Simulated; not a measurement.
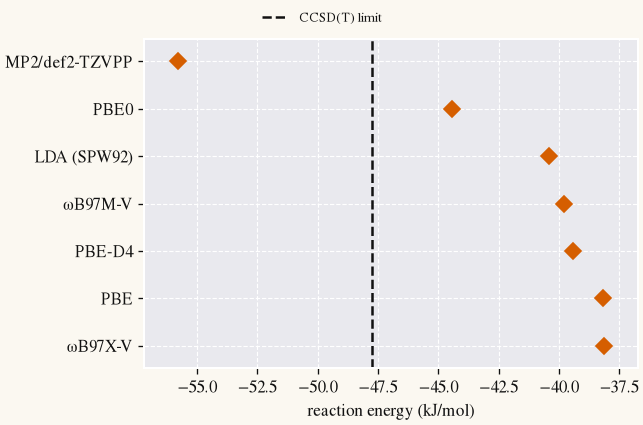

Electronic reaction energy of CH₃F₃Ge (F[C](F)(F)[GeH3]) + CH₅B (BC) → CH₇BGe (B[CH2][GeH3]) + CHF₃ (FC(F)F) (SMILES in brackets) at several levels (functionals in def2-TZVPP unless a basis is named), isolated molecules at PBE0-D4 triple-zeta geometries, minima by their frequencies, no zero-point or thermal terms. The line is frozen-core CCSD(T) at the basis limit (MP2 extrapolated from triple and quadruple zeta, plus CCSD(T) less MP2 in a smaller set). No dispersion term is added to PBE0 and PBE. The distance of MP2/def2-TZVPP to the limit includes basis error.

**Which level comes closest to the line (CCSD(T) limit), and which misses most?**

Closest PBE0 (−44.4 kJ/mol), against −47.7 kJ/mol; farthest ωB97X-V (−38.1 kJ/mol).

**What range do the values span, the line included?**

From −55.8 kJ/mol (MP2/def2-TZVPP) to −38.1 kJ/mol (ωB97X-V).

Known limits of this run: no scalar relativity up to krypton; outer-core shells are correlated without core-valence functions, which makes the correlated values less sure.
